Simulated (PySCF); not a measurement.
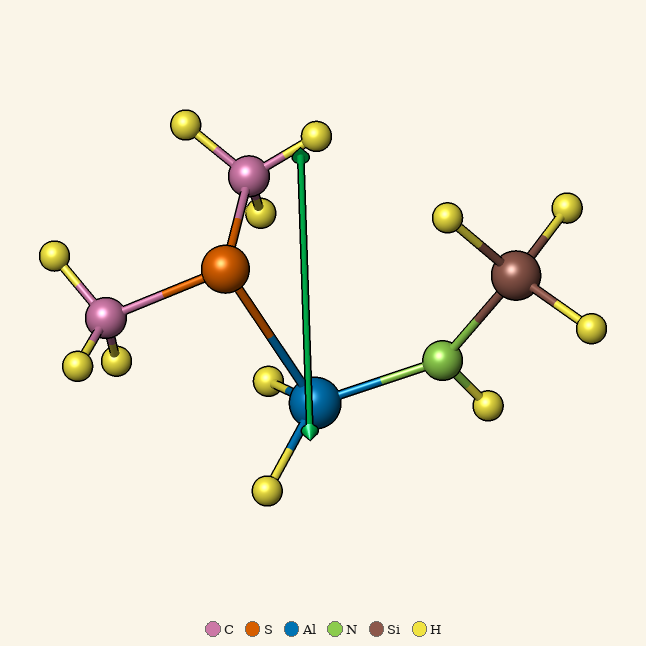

The double arrow shows the direction of the transition dipole to excited singlet state 5 (its length means nothing). The computed structure is the end point of a GFN2-xTB optimisation. No frequency run is at hand to confirm it as a minimum. Method: TDDFT ωB97X-D/def2-SVPD, vertical, gas phase, core orbitals frozen in the response (PySCF 2.14.0).

**Where does the transition lie, and how strong is it?**

6.96 eV (178 nm), oscillator strength 0.050, of mixed character, with the largest part HOMO → LUMO+4 (weight 0.30); transition dipole 1.38 D.

The geometry is semi-empirical. Around Al, Si such bond lengths and angles can be off by a tenth of an ångström or more and by several degrees, and values that hang on the shape move with them.

The TDDFT wB97X-D/def2-SVPD run behind this (18 atoms in its input) took 87 s on one thread of Arm Neoverse N1, with a peak memory of 1 GiB. The host was shared with other jobs.
